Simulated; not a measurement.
# MgCd3O4: a trial structure relaxed, part 2 of 3

Where does this trial cell of MgCd3O4 go when cell and atoms are let free?

DFT PBE, scalar-relativistic, plane waves, PAW. Earlier steps stand in the parts before.

## (4) Rough relaxation on the coarse mesh

input.yaml reads:

```yaml
crystal:
  lattice:
    - [3.53785385, 0.0, 0.0]
    - [0.0, 3.53785385, 0.0]
    - [0.0, 0.0, 10.00656178]
  atoms:
    - { symbol: Mg, position: [0.0, 0.0, 0.0] }
    - { symbol: Cd, position: [0.5, 0.5, 0.25] }
    - { symbol: Cd, position: [0.0, 0.0, 0.5] }
    - { symbol: Cd, position: [0.5, 0.5, 0.75] }
    - { symbol: O, position: [0.0, 0.0, 0.25] }
    - { symbol: O, position: [0.5, 0.5, 0.5] }
    - { symbol: O, position: [0.0, 0.0, 0.75] }
    - { symbol: O, position: [0.5, 0.5, 0.0] }
basis:
  ecutwfc: 420
kpoints:
  mp_grid: { grid: [6, 6, 2] }
hamiltonian:
  xc: pbe
scf:
  occupations: { method: gaussian, width: 0.1 }
  lower_state_search: "off"
output:
  forces: true
  stress: true
  eigenvalues: true
relax:
  adjacent_minimum: "off"
  f_tol: 0.04
  max_steps: 70
  cell: { stress_tol: 0.4 }
```

Launch:

```console
$ dft run input.yaml --threads 1 --pin off --max-ram 2560MiB --backend cpu --events-out ev --progress --plain --runs-dir out
```

Log:

```text
Warning: RAYON_NUM_THREADS=1 ignored (pool sized by the plan → 1); use --threads N
Engine: dft, x86_64-unknown-linux-gnu
Pseudopotentials: kind: paw
Pseudopotential: Mg, paw, valence charge 10, recommended cutoff 420 eV (normal), Mg.paw
Pseudopotential: Cd, paw, valence charge 20, recommended cutoff 420 eV (normal), Cd.paw
Pseudopotential: O, paw, valence charge 6, recommended cutoff 420 eV (normal), O.paw
Functional definition: PBE
  parameter kappa = 0.804
  parameter beta = 0.06672455060314922
  exchange = pbe_x(kappa = kappa, mu = beta*pi^2/3)
  correlation = pbe_c(beta = beta)
Crystal: 8 atoms, lattice volume = 125.246 Å³
Basis set: ecut = 420 eV, 2413 PW (Γ), exchange–correlation on 48×48×144 points (8 copies of the dense FFT grid, shifted against one another)
Bands: 57, of which v1, the nominal top of the filled ones, is band 47 counted from 1 (46 counted from 0)
Symmetry: 16 space group operations
Space group: P4/mmm (ITA 123), of the structure as read, at distance tolerance 5.0e-5 Å
k-points: 20 of 72
Non-local potential: Mg, projectors of the file, l = 0: 3, l = 1: 2, l = 2: 1
Non-local potential: Cd, projectors of the file, l = 0: 3, l = 1: 2, l = 2: 2, l = 3: 1
Non-local potential: O, projectors of the file, l = 0: 2, l = 1: 2, l = 2: 1
PAW form: soft (Blöchl's): semilocal exchange-correlation on the pseudo side does not see the compensation charge
PAW one-centre angular grid: Mg, 110 points (default); XC on 64 Gauss nodes
PAW one-centre angular grid: Cd, 590 points (default); XC on 64 Gauss nodes
PAW one-centre angular grid: O, 110 points (default); XC on 64 Gauss nodes
Initial density: superposition of atomic densities (neutral atoms: chi_scale 0, normalization atom), corrected by the library's trained network
Initial wavefunctions: pseudopotential atomic-orbital guess
Functional: x = pbe(κ = 0.804, μ = 0.2195149727645171), c = pbe(β = 0.06672455060314922)
SCF iter   1: F=—  HF=-28956.356355 eV  |F-HF|=—  |Δ(HF+E_count)|=         —  Δρ=2.20e-3  dr2=5.42e-3  ethr=1.77e-3  ⟨swp⟩=5.6  Hψ=3815  notcnv=0  defer=13
preconditioner: auto → Resta (q_TF=auto, 2.601 Å⁻¹)  ε∞=5.5  [insulator: Δε(μ)=0.981 eV  Ē_g=12.320 eV  σ=0.100 eV  W_gap=0.85  n_scr=48 (ndim 8)  ℏωp=26.1 eV  f_vac=0.009  D(μ)=0.78/eV (n_scr^D=2)  ε∞_Penn≈5.5]
SCF iter   2: F=—  HF=-28956.356747 eV  |F-HF|=—  |Δ(HF+E_count)|=   3.93e-4  Δρ=9.17e-4  dr2=1.18e-3  ethr=5.76e-6  ⟨swp⟩=2.0  Hψ=1813  notcnv=0  defer=18
SCF iter   3: F=—  HF=-28956.356737 eV  |F-HF|=—  |Δ(HF+E_count)|=   1.00e-5  Δρ=1.72e-4  dr2=4.21e-5  ethr=1.26e-6  ⟨swp⟩=2.0  Hψ=1312  notcnv=0  defer=18
SCF iter   4: F=—  HF=-28956.356441 eV  |F-HF|=—  |Δ(HF+E_count)|=   2.96e-4  Δρ=7.21e-5  dr2=9.13e-6  ethr=4.48e-8  ⟨swp⟩=2.0  Hψ=1709  notcnv=0  defer=18
SCF iter   5: F=—  HF=-28956.356441 eV  |F-HF|=—  |Δ(HF+E_count)|=   4.81e-7  Δρ=2.15e-5  dr2=7.24e-7  ethr=9.71e-9  ⟨swp⟩=2.8  Hψ=1991  notcnv=0  defer=18
SCF iter   6: F=—  HF=-28956.356441 eV  |F-HF|=—  |Δ(HF+E_count)|=   6.44e-8  Δρ=9.31e-6  dr2=1.22e-7  ethr=1.06e-10  ⟨swp⟩=8.8  Hψ=4875  notcnv=0
SCF iter   7: F=-28956.356441 eV  HF=-28956.356441 eV  |F-HF|=5.83e-9  |Δ(HF+E_count)|=   1.83e-8  Δρ=2.19e-6  dr2=8.37e-9  ethr=1.06e-10  ⟨swp⟩=4.0  Hψ=3319  notcnv=0
SCF 1 converged in 7 iterations: F = -28956.356441 eV  dr2 = 8.37e-9
relax step   1: F+E_penalty+E_count = -28956.35644060 eV  Δ(F+E_penalty+E_count) = +0.000e0 eV  max|allowed force component| = 4.970e-1 eV/Å  Δτ_max = 0.0000 Å  P = -16.345 GPa  Ω = 125.246 Å³  (7 SCF iters, dr2 threshold 1.00e-7 eV, accepted)
Crystal: 8 atoms, lattice volume = 107.822 Å³
Basis set: ecut = 420 eV, 2111 PW (Γ), exchange–correlation on 48×48×144 points (8 copies of the dense FFT grid, shifted against one another)
Initial density: handed on by an earlier stage of this run
Initial wavefunctions: those handed on with the density
iter 1 solved again at ethr=8.82e-5 eV; its pass at ethr=3.10e-3 eV (dr2=8.29e-2 eV) is discarded
SCF iter   1: F=—  HF=-28957.763438 eV  |F-HF|=—  |Δ(HF+E_count)|=         —  Δρ=8.96e-3  dr2=7.95e-2  ethr=8.82e-5  ⟨swp⟩=1.8  Hψ=4855  notcnv=0
preconditioner: auto → Resta (q_TF=auto, 2.667 Å⁻¹)  ε∞=5.4  [insulator: Δε(μ)=1.216 eV  Ē_g=13.358 eV  σ=0.100 eV  W_gap=0.79  n_scr=32 (ndim 8)  ℏωp=28.2 eV  f_vac=0.000  D(μ)=0.71/eV (n_scr^D=2)  ε∞_Penn≈5.4]
SCF iter   2: F=—  HF=-28957.743522 eV  |F-HF|=—  |Δ(HF+E_count)|=   1.99e-2  Δρ=4.90e-3  dr2=2.06e-2  ethr=8.45e-5  ⟨swp⟩=2.0  Hψ=1457  notcnv=0
SCF iter   3: F=—  HF=-28957.740759 eV  |F-HF|=—  |Δ(HF+E_count)|=   2.76e-3  Δρ=1.28e-3  dr2=1.98e-3  ethr=2.19e-5  ⟨swp⟩=2.4  Hψ=1757  notcnv=0
SCF iter   4: F=—  HF=-28957.741121 eV  |F-HF|=—  |Δ(HF+E_count)|=   3.63e-4  Δρ=3.51e-4  dr2=1.29e-4  ethr=2.10e-6  ⟨swp⟩=2.0  Hψ=1538  notcnv=0
SCF iter   5: F=—  HF=-28957.741016 eV  |F-HF|=—  |Δ(HF+E_count)|=   1.05e-4  Δρ=8.02e-5  dr2=4.12e-6  ethr=1.37e-7  ⟨swp⟩=2.0  Hψ=1820  notcnv=0
SCF iter   6: F=-28957.741021 eV  HF=-28957.741021 eV  |F-HF|=6.12e-8  |Δ(HF+E_count)|=   4.43e-6  Δρ=1.74e-5  dr2=2.03e-7  ethr=8.51e-10  ⟨swp⟩=6.4  Hψ=4988  notcnv=0
SCF 2 converged in 6 iterations: F = -28957.741021 eV  dr2 = 2.03e-7
relax step   2: F+E_penalty+E_count = -28957.74102092 eV  Δ(F+E_penalty+E_count) = -1.385e0 eV  max|allowed force component| = 5.425e-1 eV/Å  Δτ_max = 0.0480 Å  P = -5.662 GPa  Ω = 107.822 Å³  energy of the carried Pulay correction = +4.972e-2 eV  (6 SCF iters, dr2 threshold 8.00e-7 eV, accepted)
Crystal: 8 atoms, lattice volume = 99.476 Å³
Basis set: ecut = 420 eV, 1959 PW (Γ), exchange–correlation on 48×48×144 points (8 copies of the dense FFT grid, shifted against one another)
iter 1 solved again at ethr=7.39e-5 eV; its pass at ethr=3.10e-3 eV (dr2=6.95e-2 eV) is discarded
SCF iter   1: F=—  HF=-28957.935496 eV  |F-HF|=—  |Δ(HF+E_count)|=         —  Δρ=1.09e-2  dr2=6.86e-2  ethr=7.39e-5  ⟨swp⟩=1.9  Hψ=4814  notcnv=0
preconditioner: auto → Resta (q_TF=auto, 2.703 Å⁻¹)  ε∞=5.4  [insulator: Δε(μ)=1.114 eV  Ē_g=13.936 eV  σ=0.100 eV  W_gap=0.67  n_scr=26 (ndim 8)  ℏωp=29.3 eV  f_vac=0.000  D(μ)=0.58/eV (n_scr^D=2)  ε∞_Penn≈5.4]
SCF iter   2: F=—  HF=-28957.921964 eV  |F-HF|=—  |Δ(HF+E_count)|=   1.35e-2  Δρ=5.47e-3  dr2=1.84e-2  ethr=7.29e-5  ⟨swp⟩=2.1  Hψ=1739  notcnv=0
SCF iter   3: F=—  HF=-28957.920524 eV  |F-HF|=—  |Δ(HF+E_count)|=   1.44e-3  Δρ=9.97e-4  dr2=1.06e-3  ethr=1.95e-5  ⟨swp⟩=2.0  Hψ=1713  notcnv=0
SCF iter   4: F=—  HF=-28957.920594 eV  |F-HF|=—  |Δ(HF+E_count)|=   7.01e-5  Δρ=3.37e-4  dr2=1.14e-4  ethr=1.13e-6  ⟨swp⟩=2.5  Hψ=1858  notcnv=0
SCF iter   5: F=—  HF=-28957.920547 eV  |F-HF|=—  |Δ(HF+E_count)|=   4.73e-5  Δρ=9.20e-5  dr2=5.78e-6  ethr=1.21e-7  ⟨swp⟩=2.0  Hψ=1680  notcnv=0
SCF iter   6: F=-28957.920550 eV  HF=-28957.920550 eV  |F-HF|=1.18e-8  |Δ(HF+E_count)|=   3.47e-6  Δρ=1.75e-5  dr2=2.40e-7  ethr=8.51e-10  ⟨swp⟩=6.7  Hψ=5022  notcnv=0
SCF 3 converged in 6 iterations: F = -28957.920550 eV  dr2 = 2.40e-7
relax step   3: F+E_penalty+E_count = -28957.92055026 eV  Δ(F+E_penalty+E_count) = -1.795e-1 eV  max|allowed force component| = 2.654e-2 eV/Å  Δτ_max = 0.1246 Å  P = +4.070 GPa  Ω = 99.476 Å³  energy of the carried Pulay correction = +7.628e-2 eV  (6 SCF iters, dr2 threshold 8.00e-7 eV, accepted)
[... 12 lines left out ...]
relax step   4: F+E_penalty+E_count = -28957.94624607 eV  Δ(F+E_penalty+E_count) = -2.570e-2 eV  max|allowed force component| = 8.880e-2 eV/Å  Δτ_max = 0.0043 Å  P = -0.205 GPa  Ω = 102.606 Å³  energy of the carried Pulay correction = +6.609e-2 eV  (6 SCF iters, dr2 threshold 8.00e-7 eV, accepted)
[... 11 lines left out ...]
relax step   5: F+E_penalty+E_count = -28957.94783940 eV  Δ(F+E_penalty+E_count) = -1.593e-3 eV  max|allowed force component| = 5.452e-2 eV/Å  Δτ_max = 0.0155 Å  P = +0.012 GPa  Ω = 102.498 Å³  energy of the carried Pulay correction = +6.644e-2 eV  (6 SCF iters, dr2 threshold 4.93e-7 eV, accepted)
[... 12 lines left out ...]
relax step   6: F+E_penalty+E_count = -28957.94813092 eV  Δ(F+E_penalty+E_count) = -2.915e-4 eV  max|allowed force component| = 5.041e-3 eV/Å  Δτ_max = 0.0042 Å  P = +0.000 GPa  Ω = 102.488 Å³  energy of the carried Pulay correction = +6.647e-2 eV  (6 SCF iters, dr2 threshold 1.86e-7 eV, accepted)
[... 12 lines left out ...]
relax step   7: F+E_penalty+E_count = -28957.92064183 eV  Δ(F+E_penalty+E_count) = +2.749e-2 eV  max|allowed force component| = 5.664e-3 eV/Å  Δτ_max = 0.0000 Å  P = -0.462 GPa  Ω = 102.488 Å³  stress off target by 4.65e-1 GPa  SCF on the basis re-selected at this cell (its energy is not comparable with the rows above)  (6 SCF iters)
[... 14 lines left out ...]
relax step   8: F+E_penalty+E_count = -28957.92231956 eV  Δ(F+E_penalty+E_count) = -1.678e-3 eV  max|allowed force component| = 3.506e-4 eV/Å  Δτ_max = 0.0011 Å  P = +0.001 GPa  Ω = 102.126 Å³  energy of the carried Pulay correction = +1.153e-3 eV  (6 SCF iters, dr2 threshold 5.40e-7 eV, accepted)
iter 1 solved again at ethr=3.19e-8 eV; its pass at ethr=3.10e-3 eV (dr2=3.00e-5 eV) is discarded
SCF iter   1: F=—  HF=-28957.921359 eV  |F-HF|=—  |Δ(HF+E_count)|=         —  Δρ=2.89e-5  dr2=1.50e-7  ethr=3.19e-8  ⟨swp⟩=3.6  Hψ=6915  notcnv=0
preconditioner: auto → Resta (q_TF=auto, 2.691 Å⁻¹)  ε∞=5.4  [insulator: Δε(μ)=1.060 eV  Ē_g=13.720 eV  σ=0.100 eV  W_gap=0.70  n_scr=30 (ndim 8)  ℏωp=28.9 eV  f_vac=0.000  D(μ)=0.62/eV (n_scr^D=2)  ε∞_Penn≈5.4]
SCF iter   2: F=—  HF=-28957.921201 eV  |F-HF|=—  |Δ(HF+E_count)|=   1.58e-4  Δρ=1.37e-5  dr2=3.08e-8  ethr=1.60e-10  ⟨swp⟩=3.0  Hψ=2697  notcnv=0
SCF iter   3: F=—  HF=-28957.921201 eV  |F-HF|=—  |Δ(HF+E_count)|=   5.41e-8  Δρ=5.32e-6  dr2=5.23e-9  ethr=3.28e-11  ⟨swp⟩=2.0  Hψ=1760  notcnv=0
iter 4 did not close the SCF: its close was put off for the readings that it lacked (scf_convergence_deferred on its scf_iter line)
SCF iter   4: F=-28957.921201 eV  HF=-28957.921201 eV  |F-HF|=1.53e-10  |Δ(HF+E_count)|=   1.14e-8  Δρ=8.23e-7  dr2=1.96e-10  ethr=5.56e-12  ⟨swp⟩=2.0  Hψ=1761  notcnv=0
iter 5 did not close the SCF: its close was put off for the readings that it lacked (scf_convergence_deferred on its scf_iter line)
SCF iter   5: F=-28957.921201 eV  HF=-28957.921201 eV  |F-HF|=1.09e-11  |Δ(HF+E_count)|=  2.15e-10  Δρ=1.48e-7  dr2=1.31e-11  ethr=1.00e-12  ⟨swp⟩=1.0  Hψ=1140  notcnv=0
SCF iter   6: F=-28957.921201 eV  HF=-28957.921201 eV  |F-HF|=1.09e-11  |Δ(HF+E_count)|=  3.64e-12  Δρ=7.56e-8  dr2=3.60e-12  ethr=1.00e-12  ⟨swp⟩=2.2  Hψ=2504  notcnv=0
SCF 9 converged in 6 iterations: F = -28957.921201 eV  dr2 = 3.60e-12
relax step   9: F+E_penalty+E_count = -28957.92120115 eV  Δ(F+E_penalty+E_count) = +1.118e-3 eV  max|allowed force component| = 3.071e-4 eV/Å  Δτ_max = 0.0000 Å  P = -0.011 GPa  Ω = 102.126 Å³  stress off target by 1.29e-2 GPa  SCF on the basis re-selected at this cell (its energy is not comparable with the rows above)  (6 SCF iters)
basis re-selected at this cell: Δ(F+E_penalty+E_count) = +1.118e-3 eV, ΔP = -0.013 GPa vs the last step (what re-selecting the basis moved, of the pressure what is left beyond the Pulay correction that the steps carried, after the strain that the cell walked since its last selection, with what the two solves' SCF thresholds leave and, on support functions, any second-order correction that the steps lacked; it is no measure of the basis error at this ecutwfc). This SCF's stress stands 1.29e-2 GPa from its target on what of the cell is left free (relax.cell.stress_tol is 4.00e-1 GPa) and its largest allowed force component is 3.07e-4 eV/Å (relax.f_tol is 4.00e-2 eV/Å): within both
SCF converged after 6 iterations
Free energy (F): -28957.921201 eV
Harris-Foulkes:  -28957.921201 eV  (|F-HF|=1.09e-11)
Internal energy: -28957.918126 eV  (E = F + TS)
E sigma→0 (E₀):  -28957.919663 eV
Entropy (-TS):   -0.003076 eV (-0.384 meV/atom)
Fermi energy:    11.348077 eV
--- Per-component energies (eV) ---
  E_band       = -1441.989848
  E_kinetic    = 2289.921913
  E_local      = -11450.710656  (includes V_loc(G=0)·N_el)
  E_nonlocal   = 394.076884
  E_hartree    = 5101.947997
  E_xc         = -854.290027
  E_vxc        = -1078.995196  (∫ρ·V_xc dr)
  E_paw        = -13179.611067  (= ΣΔE_a)
  E_vpaw       = -1800.188369  (= ΣTr[D̂ρ^β])
  E_aug_tail   = 0.009577  (compensation charges beyond the density's cutoff)
  E_ewald      = -11259.262745
  E_smearing   = -0.003076  (= −TS)
  E_closure    = -0.000000  (closes the sum)
  Σ components = -28957.921201   (vs F -28957.921201, Δ=0.00e0)
--- Forces (eV/Å), atoms counted from 1 ---
  atom   1  Mg    -0.00000000     0.00000000     0.00000000
  atom   2  Cd    -0.00000000     0.00000000    -0.00004435
  atom   3  Cd     0.00000000     0.00000000     0.00000000
  atom   4  Cd     0.00000000     0.00000000     0.00004435
  atom   5  O      0.00000000     0.00000000     0.00030714
  atom   6  O      0.00000000     0.00000000     0.00000000
  atom   7  O      0.00000000     0.00000000    -0.00030714
  atom   8  O     -0.00000000     0.00000000     0.00000000
  max |Σ_I F_I| component: 7.48e-27 eV/Å
--- Stress (GPa, compression-positive) ---
       -0.012889       0.000000      -0.000000
        0.000000      -0.012889      -0.000000
       -0.000000      -0.000000      -0.008673
  P = ⅓ Tr σ = -0.0115 GPa (-0.115 kbar)
--- Band table (eV; the first three rows and the last of 20) ---
  k-point 0: bands = ["-89.6883", "-89.1862", "-89.1862", "-62.7698", "-50.8041", "-50.7691", "-50.7691", "-50.2881", "-50.2880", "-50.2804", "-50.2804", "-50.2804", "-50.2804", "-29.5304", "-29.5304", "-29.5049", "-6.2745", "-5.8366", "-5.7248", "-5.1420", "3.7628", "4.1162", "4.2329", "4.2676", "4.2800", "4.2800", "4.3094", "4.4727", "4.7513", "4.7513", "4.9327", "4.9327", "4.9576", "4.9718", "5.2063", "6.8371", "7.9829", "8.4971", "8.8076", "8.8076", "9.4317", "9.4317", "9.4333", "9.4333", "9.8553", "10.2237", "10.2237", "11.1193", "14.3214", "14.8973", "16.6589", "19.5948", "20.3603", "22.2734", "22.7122", "22.7419", "23.5500"]
  k-point 1: bands = ["-89.6883", "-89.1862", "-89.1862", "-62.7698", "-50.8041", "-50.7691", "-50.7691", "-50.2881", "-50.2881", "-50.2804", "-50.2804", "-50.2804", "-50.2804", "-29.5304", "-29.5304", "-29.5049", "-6.2422", "-5.9240", "-5.6764", "-5.1360", "3.7631", "4.2408", "4.2642", "4.2750", "4.2750", "4.3125", "4.4727", "4.4884", "4.6572", "4.8032", "4.8032", "4.8829", "4.8829", "4.9570", "4.9724", "7.0843", "7.8953", "8.8290", "8.8799", "8.8799", "9.0858", "9.2369", "9.2369", "9.5513", "9.5513", "10.2303", "10.2303", "12.3711", "13.0872", "15.2574", "16.8786", "19.3347", "20.3614", "21.0054", "22.6022", "24.1355", "24.1370"]
  k-point 2: bands = ["-89.6883", "-89.1862", "-89.1861", "-62.7697", "-50.8040", "-50.7714", "-50.7689", "-50.2880", "-50.2879", "-50.2827", "-50.2827", "-50.2802", "-50.2802", "-29.5334", "-29.5301", "-29.5046", "-6.1624", "-5.7418", "-5.6317", "-5.1108", "3.7795", "3.9548", "4.1441", "4.1763", "4.1972", "4.2681", "4.3140", "4.4377", "4.6333", "4.7014", "4.7187", "4.7214", "4.8210", "4.9492", "5.1113", "7.2627", "7.6171", "7.6478", "8.5936", "8.9736", "9.2904", "9.7729", "9.7795", "9.8044", "9.8861", "10.2900", "10.3295", "12.4563", "14.9840", "15.1505", "17.0638", "19.6327", "20.2921", "20.8214", "21.1438", "22.4853", "22.9636"]
  k-point 19: bands = ["-89.6876", "-89.1855", "-89.1855", "-62.7687", "-50.8028", "-50.7774", "-50.7774", "-50.2887", "-50.2887", "-50.2887", "-50.2887", "-50.2868", "-50.2868", "-29.5404", "-29.5404", "-29.5029", "-5.8356", "-5.4085", "-5.4064", "-4.9208", "3.8796", "3.8796", "4.3552", "4.4702", "4.4702", "4.5967", "4.6510", "4.6510", "4.7463", "4.7832", "4.9995", "5.2180", "5.2181", "5.4099", "5.4103", "7.0772", "7.0772", "7.4974", "7.4974", "8.3682", "8.3682", "8.8122", "8.9035", "9.1417", "9.1973", "9.1973", "9.3975", "15.2168", "16.1160", "16.1246", "18.8143", "19.3343", "19.3343", "20.1152", "20.1152", "20.7316", "20.7316"]
--- Relaxed structure (7 steps of the walk, 7 accepted, 2 SCFs on fresh bases) ---
  F+E_penalty+E_count = -28957.92120115 eV   max|allowed force component| = 3.071e-4 eV/Å   (the final SCF, on the basis selected at the relaxed cell)
  cell:  # Å, volume = 102.1264 Å³
    - [3.3087398080400754, -5.064335524903642e-34, 0.0]
    - [-5.064335524903642e-34, 3.3087398080400754, 0.0]
    - [0.0, 0.0, 9.32852025688709]
  atoms:
    - { symbol: Mg, position: [-9.735276226600775e-37, -1.118061587116437e-36, 0.0] }
    - { symbol: Cd, position: [0.5, 0.5, 0.24336030898481983] }
    - { symbol: Cd, position: [-1.7310849536037555e-36, 5.698293081440385e-37, 0.5000000000000001] }
    - { symbol: Cd, position: [0.5, 0.5, 0.7566396910151802] }
    - { symbol: O, position: [5.817907396852545e-36, 1.3805485570486764e-36, 0.232027041006483] }
    - { symbol: O, position: [0.5, 0.5, 0.5000000000000001] }
    - { symbol: O, position: [3.2661353347264715e-36, 1.4071295160291563e-36, 0.7679729589935173] }
    - { symbol: O, position: [0.5, 0.5, 0.0] }
```

Run time: 65 s. Hardware: 1 thread of AMD EPYC 7R43 (Zen 3), shared host; peak memory 0.49 GiB.

Step by step:

| step | energy from step 1 (eV/cell) | largest force component (eV/Å) | pressure (GPa) | volume (Å³) |
| --- | --- | --- | --- | --- |
| 1 | 0.0000 | 0.4970 | -16.34 | 125.25 |
| 2 | -1.3846 | 0.5425 | -5.66 | 107.82 |
| 3 | -1.5641 | 0.0265 | 4.07 | 99.48 |
| 4 | -1.5898 | 0.0888 | -0.21 | 102.61 |
| 5 | -1.5914 | 0.0545 | 0.01 | 102.50 |
| 6 | -1.5917 | 0.0050 | 0.00 | 102.49 |
| 7 | -1.5642 | 0.0057 | -0.46 | 102.49 |
| 8 | -1.5659 | 0.0004 | 0.00 | 102.13 |
| 9 | -1.5648 | 0.0003 | -0.01 | 102.13 |

Step 1 is the start. Steps 7, 9 each repeat the geometry before them on a plane-wave basis chosen anew, so the energy can jump there without any move.

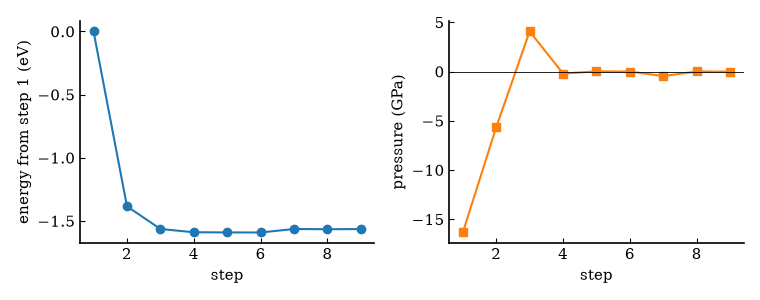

Energy and pressure along the relaxation.

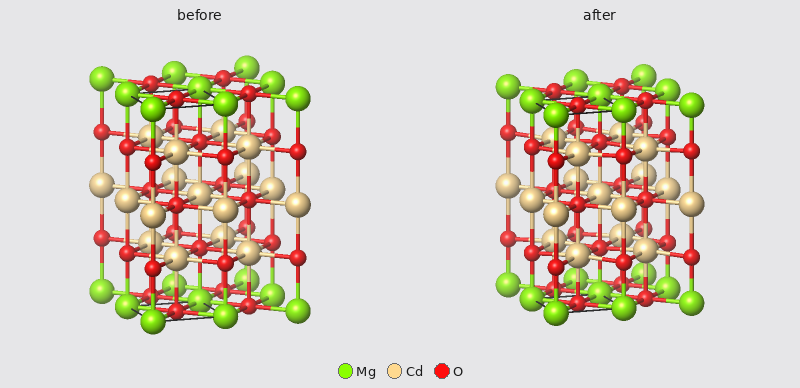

The structure before (left) and after (right) the relaxation, drawn at the same scale.

|  | before | after | change |
| --- | --- | --- | --- |
| a (Å) | 3.538 | 3.309 | -6.5 % |
| b (Å) | 3.538 | 3.309 | -6.5 % |
| c (Å) | 10.007 | 9.329 | -6.8 % |
| volume (Å³/atom) | 15.66 | 12.77 | -18.5 % |
| shortest distance (Å) | 2.502 | 2.164 | -13.5 % |
| space group (0.01 Å) | P4/mmm | P4/mmm | same |

The run keeps the 16 symmetry operations of the start, so it could not have lowered the symmetry.

(Continued in part 3 of 3.)
